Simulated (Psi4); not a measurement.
# Single-point calculation, with input and output: HfH4

The run: single-point calculation of HfH4, multiplicity 3, SMILES [H][Hf]([H])([H])[H]. Method and program: r2SCAN/def2-TZVP, UKS (Psi4 1.11).

The run did not end well. The geometry is that of the parent species in another charge or spin state. The geometry comes from this level: GFN2-xTB.

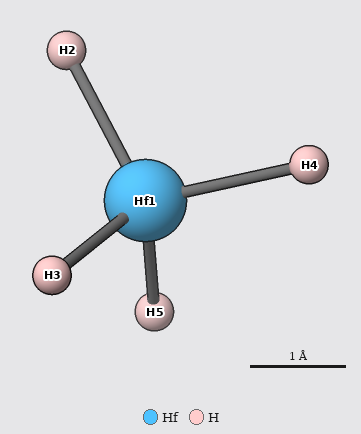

Figure 1. The structure (ball-and-stick view, seen at a tilt; atoms are numbered from 1 in the order of the input). Sticks mark near contacts. Bond lengths as drawn: H–Hf 1.86 Å.

Input (job.dat)
```
memory 1.6 GB

molecule {
  0 3
  Hf     0.000070     0.000180    -0.000140
  H      0.010430    -0.017760     1.863600
  H      1.753220     0.010280    -0.631130
  H     -0.886000     1.525370    -0.601880
  H     -0.877720    -1.518080    -0.630450
  symmetry c1
}

set {
  reference uks
  puream true
  scf_type pk
  dft_radial_points 99
  dft_spherical_points 590
  maxiter 150
}

e = energy("r2scan/def2-TZVP")
```

Run on 1 thread of Intel Xeon @ 2.50GHz (Skylake/Cascade Lake), 189 GiB of memory available, shared host.

Launch command:
```bash
psi4 job.dat job.out -n 1
```

What the program printed
```
Psi4 1.11 release

   => Loading Basis Set <=

    Name: DEF2-TZVP
    Role: ORBITAL
    Keyword: BASIS

    !!!  WARNING: ECP capability is in beta. Please check occupations closely.  !!!

         ---------------------------------------------------------
                                   SCF
                              UKS Reference
                        1 Threads,   1525 MiB Core
         ---------------------------------------------------------

  ==> Geometry <==

    Molecular point group: c1
    Full point group: C1

    Geometry (in Angstrom), charge = 0, multiplicity = 3:

       Center              X                  Y                   Z               Mass
    ------------   -----------------  -----------------  -----------------  -----------------
         HF           0.000001917289     0.000004984952    -0.000003834578   179.946557000000
         H            0.010361917289    -0.017935015048     1.863736165422     1.007825032230
         H            1.753151917289     0.010104984952    -0.630993834578     1.007825032230
         H           -0.886068082711     1.525194984952    -0.601743834578     1.007825032230
         H           -0.877788082711    -1.518255015048    -0.630313834578     1.007825032230

  Running in c1 symmetry.

  Rotational constants: A =      1.80640  B =      1.80615  C =      1.80567 [cm^-1]
  Rotational constants: A =  54154.43228  B =  54147.10982  C =  54132.63955 [MHz]
  Nuclear repulsion =   14.673090977386636

  Charge       = 0
  Multiplicity = 3
  Electrons    = 16
  Nalpha       = 9
  Nbeta        = 7

  ==> Algorithm <==

  SCF Algorithm Type is PK.
  DIIS enabled.
  MOM disabled.
  Fractional occupation disabled.
  Guess Type is SAD.
  Energy threshold   = 1.00e-06
  Density threshold  = 1.00e-06
  Integral threshold = 1.00e-12

  ==> Primary Basis <==

  Basis Set: DEF2-TZVP
    Blend: DEF2-TZVP
    Number of shells: 30
    Number of basis functions: 64
    Number of Cartesian functions: 70
    Spherical Harmonics?: true
    Max angular momentum: 3

  Core potential: DEF2-TZVP
    Number of shells: 4
    Number of ECP primitives: 10
    Number of ECP core electrons: 60
    Max angular momentum: 3

  ==> DFT Potential <==

   => LibXC <=

    Version 7.1.2

   => Composite Functional: R2SCAN <=

    r2SCAN Meta-GGA XC Functional  (0.1021/acs.jpclett.0c02405)

    Deriv               =              1
    GGA                 =           TRUE
    Meta                =           TRUE

    Exchange Hybrid     =          FALSE
    MP2 Hybrid          =          FALSE

   => Exchange Functionals <=

    1.0000   XC_MGGA_X_R2SCAN

   => Correlation Functionals <=

    1.0000   XC_MGGA_C_R2SCAN

   => LibXC Density Thresholds  <==

    XC_MGGA_C_R2SCAN:  1.00E-15
    XC_MGGA_X_R2SCAN:  1.00E-11

   => Molecular Quadrature <=

    Radial Scheme          =       TREUTLER
    Pruning Scheme         =           NONE
    Nuclear Scheme         =       TREUTLER

    Blocking Scheme        =         OCTREE
    BS radius alpha        =              1
    Pruning alpha          =              1
    Radial Points          =             99
    Spherical Points       =            590
    Total Points           =         280778
    Total Blocks           =           2099
    Max Points             =            256
    Max Functions          =             64
    Weights Tolerance      =       1.00E-15

  ==> Integral Setup <==

  Using in-core PK algorithm.
   Calculation information:
      Number of atoms:                   5
      Number of AO shells:              30
      Number of primitives:             46
      Number of atomic orbitals:        70
      Number of basis functions:        64

      Integral cutoff                 1.00e-12
      Number of threads:                 1

  Performing in-core PK
  Using 4328480 doubles for integral storage.
  We computed 107898 shell quartets total.
  Whereas there are 108345 unique shell quartets.

  ==> DiskJK: Disk-Based J/K Matrices <==

    J tasked:                  Yes
    K tasked:                   No
    wK tasked:                  No
    Memory [MiB]:              128
    Schwarz Cutoff:          1E-12

  Cached 50.0% of DFT collocation blocks in 0.586 [GiB].

  Minimum eigenvalue in the overlap matrix is 1.0582981502E-02.
  Reciprocal condition number of the overlap matrix is 2.3078407705E-03.
    Using symmetric orthogonalization.

  ==> Pre-Iterations <==

  SCF Guess: Superposition of Atomic Densities via on-the-fly atomic UHF (no occupation information).

   -------------------------
    Irrep   Nso     Nmo
   -------------------------
     A         64      64
   -------------------------
    Total      64      64
   -------------------------

  ==> Iterations <==

                        Total Energy        Delta E     RMS |[F,P]|

   @UKS iter SAD:   -49.79173269614053   -4.97917e+01   0.00000e+00
   @UKS iter   1:   -50.13071617634395   -3.38983e-01   3.81767e-03 ADIIS/DIIS
   @UKS iter   2:   -50.02746913347749    1.03247e-01   6.63191e-03 ADIIS/DIIS
   @UKS iter   3:   -50.11733016790027   -8.98610e-02   3.98210e-03 ADIIS/DIIS
   @UKS iter   4:   -50.15438626885127   -3.70561e-02   2.81057e-03 ADIIS/DIIS
   @UKS iter   5:   -50.16176995034430   -7.38368e-03   2.52177e-03 ADIIS/DIIS
   @UKS iter   6:   -50.16910286367135   -7.33291e-03   2.15928e-03 ADIIS/DIIS
   @UKS iter   7:   -50.15679239292446    1.23105e-02   2.56426e-03 ADIIS/DIIS
   @UKS iter   8:   -50.16129453556500   -4.50214e-03   2.45427e-03 ADIIS/DIIS
   @UKS iter   9:   -50.18297779088050   -2.16833e-02   1.52677e-03 ADIIS/DIIS
   @UKS iter  10:   -50.18751460751373   -4.53682e-03   1.27762e-03 ADIIS/DIIS
   @UKS iter  11:   -50.17695788430701    1.05567e-02   1.84132e-03 ADIIS/DIIS
   @UKS iter  12:   -50.17673800899927    2.19875e-04   1.89984e-03 ADIIS/DIIS
   @UKS iter  13:   -50.17998398101930   -3.24597e-03   1.72886e-03 ADIIS/DIIS
   @UKS iter  14:   -50.18804726121215   -8.06328e-03   1.25462e-03 ADIIS/DIIS
```

Outcome

```json
{"quantity": "outcome", "value": "stopped at the time limit"}
{"quantity": "wall time", "value": "91 s"}
{"quantity": "peak memory", "value": "0.86 GiB"}
```

What went wrong

The run was cut off by its time limit, so the output is incomplete.
